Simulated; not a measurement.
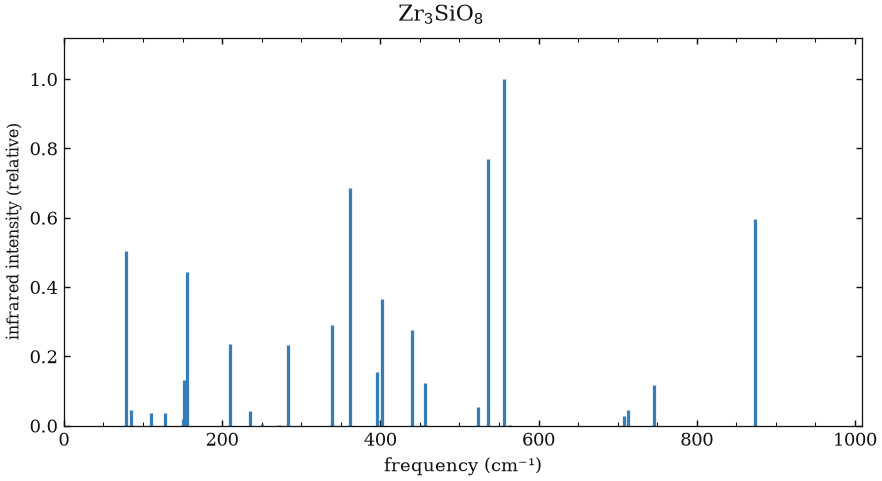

The plot gives the computed infrared spectrum of the zone-centre phonons for Zr₃SiO₈, space group Pmm2 (No. 25) (cell built by us, not taken from a database). The spectrum is scaled to its strongest line. These are zero-field (TO) frequencies; inactive modes don't show.

Starting cell:
```
Zr O Si
1.0
     3.45692    0.00000    0.00000
     0.00000    7.01231    0.00000
     0.00000    0.00000    5.34037
Zr O Si
3 8 1
Direct
  0.50000 0.24519 0.49530
  0.00000 0.00000 0.98053
  0.50000 0.75481 0.49530
  0.50000 0.00000 0.27261
  0.00000 0.28328 0.16089
  0.00000 0.24221 0.68601
  0.50000 0.00000 0.78640
  0.50000 0.50000 0.37417
  0.00000 0.71672 0.16089
  0.00000 0.75779 0.68601
  0.50000 0.50000 0.88693
  0.00000 0.50000 0.01496
```

How it was computed, with an electronic-structure code: perturbation theory at the zone centre of a relaxed insulator, optical modes (intensities summed over a level), dielectric tensors and Born charges, a negative frequency is imaginary, spin-unpolarised plane waves. Level: PBEsol.

periodic directions 3; potentials PAW; wave cutoff 420 eV; k mesh 6×4×4.

> Which are the strongest infrared lines?

The strongest infrared line is at 556.7 cm⁻¹, followed by 536.1 (77 % of it), 362.2 (69 % of it) and 874.2 (60 % of it).

Limits of the calculation: empty bands loosely converged; reference bands not vouched for.

The computed values:

```json
{"frequency (cm⁻¹)": "78.2", "infrared ((debye/Å)²/amu)": "29.3"}
{"frequency (cm⁻¹)": "85.1", "infrared ((debye/Å)²/amu)": "2.63"}
{"frequency (cm⁻¹)": "109.5", "infrared ((debye/Å)²/amu)": "0"}
{"frequency (cm⁻¹)": "109.7", "infrared ((debye/Å)²/amu)": "2.14"}
{"frequency (cm⁻¹)": "127.5", "infrared ((debye/Å)²/amu)": "2.05"}
{"frequency (cm⁻¹)": "150.1", "infrared ((debye/Å)²/amu)": "1.18"}
{"frequency (cm⁻¹)": "151.7", "infrared ((debye/Å)²/amu)": "7.63"}
{"frequency (cm⁻¹)": "155.8", "infrared ((debye/Å)²/amu)": "25.8"}
{"frequency (cm⁻¹)": "209.6", "infrared ((debye/Å)²/amu)": "13.6"}
{"frequency (cm⁻¹)": "235.8", "infrared ((debye/Å)²/amu)": "2.41"}
{"frequency (cm⁻¹)": "250.6", "infrared ((debye/Å)²/amu)": "0.253"}
{"frequency (cm⁻¹)": "272.3", "infrared ((debye/Å)²/amu)": "0.03"}
{"frequency (cm⁻¹)": "282.9", "infrared ((debye/Å)²/amu)": "13.6"}
{"frequency (cm⁻¹)": "338.7", "infrared ((debye/Å)²/amu)": "16.8"}
{"frequency (cm⁻¹)": "338.9", "infrared ((debye/Å)²/amu)": "0.74"}
{"frequency (cm⁻¹)": "346.4", "infrared ((debye/Å)²/amu)": "0"}
{"frequency (cm⁻¹)": "362.2", "infrared ((debye/Å)²/amu)": "39.9"}
{"frequency (cm⁻¹)": "395.7", "infrared ((debye/Å)²/amu)": "9.03"}
{"frequency (cm⁻¹)": "402.2", "infrared ((debye/Å)²/amu)": "21.3"}
{"frequency (cm⁻¹)": "440.4", "infrared ((debye/Å)²/amu)": "16.1"}
{"frequency (cm⁻¹)": "451.3", "infrared ((debye/Å)²/amu)": "0.122"}
{"frequency (cm⁻¹)": "456.7", "infrared ((debye/Å)²/amu)": "7.12"}
{"frequency (cm⁻¹)": "523.7", "infrared ((debye/Å)²/amu)": "3.19"}
{"frequency (cm⁻¹)": "536.1", "infrared ((debye/Å)²/amu)": "44.7"}
{"frequency (cm⁻¹)": "556.7", "infrared ((debye/Å)²/amu)": "58.1"}
{"frequency (cm⁻¹)": "564.3", "infrared ((debye/Å)²/amu)": "0.045"}
{"frequency (cm⁻¹)": "615.0", "infrared ((debye/Å)²/amu)": "0.01"}
{"frequency (cm⁻¹)": "637.6", "infrared ((debye/Å)²/amu)": "0"}
{"frequency (cm⁻¹)": "638.5", "infrared ((debye/Å)²/amu)": "0.006"}
{"frequency (cm⁻¹)": "708.1", "infrared ((debye/Å)²/amu)": "1.54"}
{"frequency (cm⁻¹)": "713.0", "infrared ((debye/Å)²/amu)": "2.59"}
{"frequency (cm⁻¹)": "746.0", "infrared ((debye/Å)²/amu)": "6.86"}
{"frequency (cm⁻¹)": "874.2", "infrared ((debye/Å)²/amu)": "34.7"}
```

The PBEsol phonon run behind this took 51 s of wall time on one NVIDIA H100 GPU, with 2 threads of AMD EPYC 7R13 (Zen 3). The host was shared, so the time is rough. The program was a development build.
